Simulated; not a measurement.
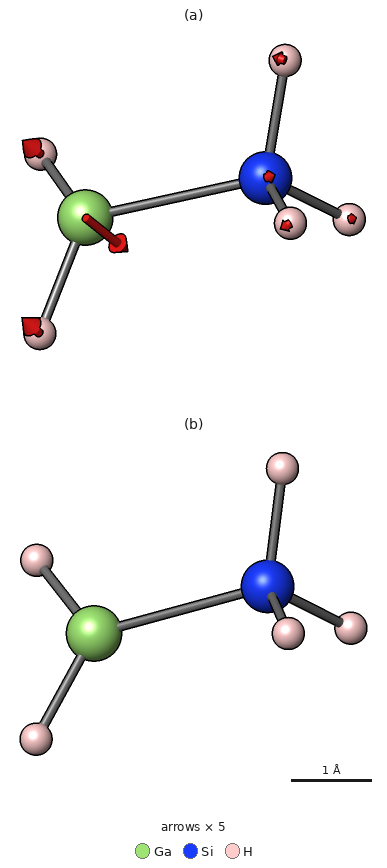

The structure of GaSiH5 before (top) and after (bottom) a relaxation, at one scale. The red arrows give the displacements, 5 times their true length.

The picture is a ball-and-stick view, seen at a tilt.

Level of theory: RKS PBE0-D4/def2-TZVP.

The input:
```yaml
crystal:
  periodic: [false, false, false]
  atoms:
    - {symbol: Ga, position_ang: [-0.240410, -0.168737, -1.067874]}
    - {symbol: Si, position_ang: [0.390218, -1.651439, 0.738041]}
    - {symbol: H, position_ang: [0.858684, 0.181748, -2.150139]}
    - {symbol: H, position_ang: [-1.754329, -0.150554, -1.525102]}
    - {symbol: H, position_ang: [1.684327, -1.250521, 1.376150]}
    - {symbol: H, position_ang: [-0.607737, -1.668150, 1.853208]}
    - {symbol: H, position_ang: [0.560586, -3.069873, 0.308018]}
basis:
  gaussian: {orbitals: def2-TZVP}
hamiltonian: {xc: pbe0, dispersion: d4}
relax: {f_tol: 0.005, max_steps: 200}
```

Run as
```bash
dft run in.yaml --threads 4 --pin off --events-out ev --progress --plain --max-ram 9574MiB
```

Q: Summarise the run.

A: Ga1 moves most after the best rigid fit: 0.19 Å. By element the largest moves are Ga 0.19 Å, H 0.09 Å, Si 0.03 Å. Among the contacts that change: Ga1–H3 1.582 → 1.573 Å, Si2–H5 1.498 → 1.489 Å, Ga1–Si2 2.420 → 2.413 Å. Bond angles that change, for instance: Ga1–Si2–H7 113.4° → 108.5°, H5–Si2–H6 105.2° → 108.2°, Si2–Ga1–H3 117.7° → 120.7°. Over 5 geometry steps the energy falls by 3.43 kcal/mol. The largest force component goes from 1 to 0.0047 eV/Å.

A run of the PBE0-D4/def2-TZVP relaxation behind this (7 atoms in its input) needed 6 s of wall time on 4 threads of Arm Neoverse V2. The host was shared with other jobs. The program was a development build.
